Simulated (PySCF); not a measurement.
**C3H8O2Si2: density, localisation and related maps**

The calculation's input:

```
{"job": {"kind": "nmr", "xc": "PBE0", "basis": "pcSseg-1"}, "charge": 0, "multiplicity": 1}
C     -2.271413     1.211171     0.426810
O     -2.044965    -0.115712     0.782928
Si    -0.661024    -0.774066     1.340795
O     -0.980390    -2.353256     1.496410
C      0.706166    -0.436111     0.123604
C      1.571156    -0.180268    -0.684370
Si     2.898397     0.192395    -1.915843
H     -2.214058     1.863262     1.302020
H     -3.270765     1.278962    -0.004774
H     -1.535432     1.548721    -0.307469
H     -0.292283    -0.315542     2.673818
H     -1.594607    -2.779099     0.904051
H      3.202480     1.625063    -1.836945
H      4.078876    -0.609713    -1.586301
H      2.403446    -0.147816    -3.253612
```

Launched as:

```sh
OMP_NUM_THREADS=1 python probes_run.py task.json out
```

Geometry: GFN2-xTB.

Computed with PBE0/pcSseg-1, SCF density, gas phase, non-relativistic (PySCF 2.14.0).

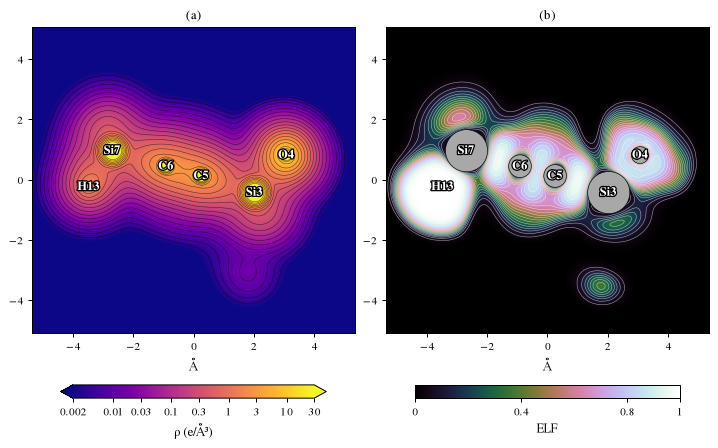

Figure 1. (a) total electron density; (b) ELF on the plane of atoms O4, Si3 and C5. Grey discs cover the atomic cores in the ELF map.

Describe what can be read from this map.

The section cuts through Si, O, C and H sites. C–C (1.21 Å): the density is about 2.8 e/Å³ at the midpoint; the ELF peaks at about 0.85 between the atoms: a short, multiple covalent bond. Si–O (1.62 Å): the density is about 1.2 e/Å³ at the midpoint; the ELF peaks at about 0.85 between the atoms; a polar covalent bond. C–Si (1.85 Å): the density is about 0.93 e/Å³ at the midpoint; the ELF peaks at about 0.95 between the atoms: a covalent bond. Si–H (1.47 Å): the density is about 0.8 e/Å³ at the midpoint; the ELF climbs to about 1 towards the hydrogen, as it does in any bond to H. The ELF also peaks beside O4, away from the bonds: lone-pair regions.

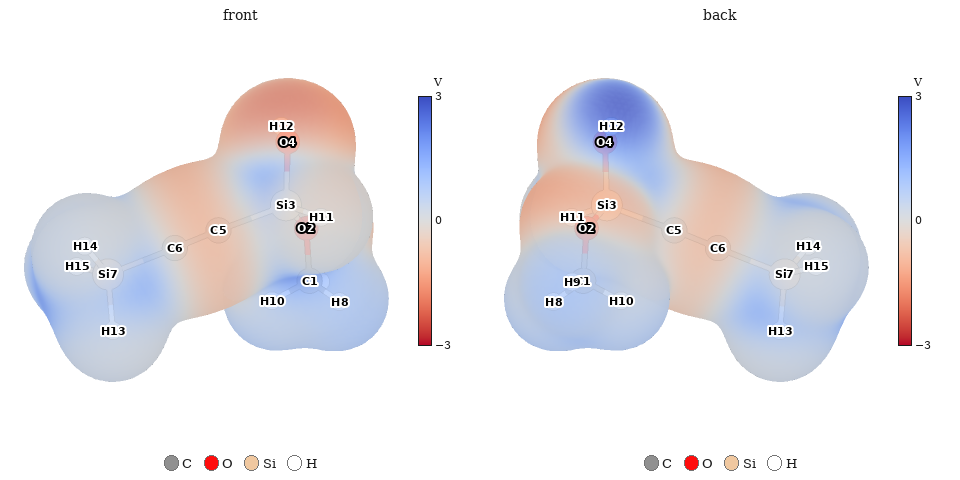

Figure 2. The electrostatic potential painted on the density surface at 0.002 e/bohr³, seen from the front and from behind; red is negative and blue positive.

Where is the surface potential most negative and most positive?

The most negative region (about −1.5 V) lies over O4, the most positive (about +2.3 V) over H12. O4 is a likely acceptor of a hydrogen bond.

What dipole moment does the calculation give?

Its dipole moment is 2.01 D.

The PBE0/pcSseg-1 NMR shielding run behind this (15 atoms in its input) took 60 s of wall time on one thread of Arm Neoverse N1, with a peak memory of 0.79 GiB. The host was shared with other jobs.
